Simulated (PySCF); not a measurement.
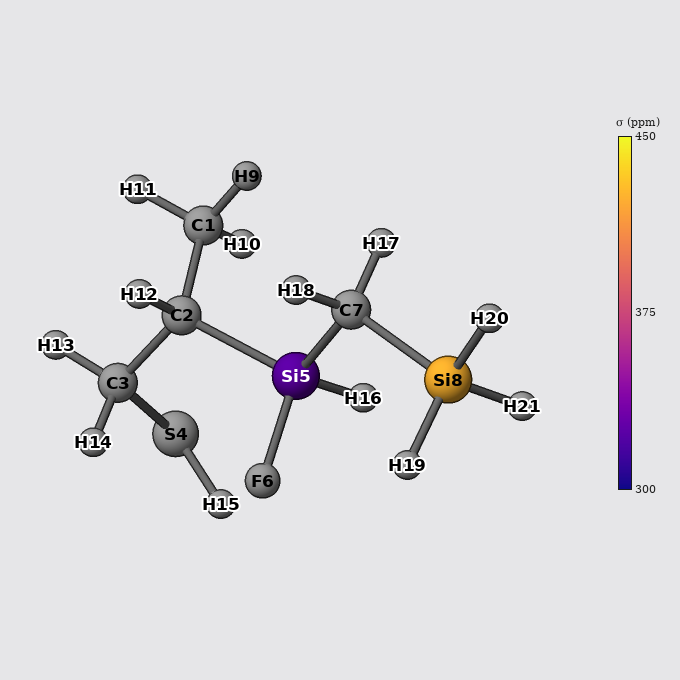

Atoms are coloured by their isotropic NMR shieldings (Si only, the others grey). Computed geometry: GFN2-xTB optimisation. No frequency run is at hand to confirm it as a minimum. Method: GIAO PBE0/pcSseg-1 NMR shielding, non-relativistic, gas phase (PySCF 2.14.0).

List the isotropic NMR shieldings of the Si atoms.

```
atom  σ (ppm)
 Si5    325.3
 Si8    425.4
```

The geometry is semi-empirical. Around Si such bond lengths and angles can be off by a tenth of an ångström or more and by several degrees, and values that hang on the shape move with them.

The PBE0/pcSseg-1 NMR shielding run behind this (21 atoms in its input) took 2.4 min of wall time on one thread of Intel Xeon at 2.5 GHz, with a peak memory of 1.1 GiB. The host was shared with other jobs.
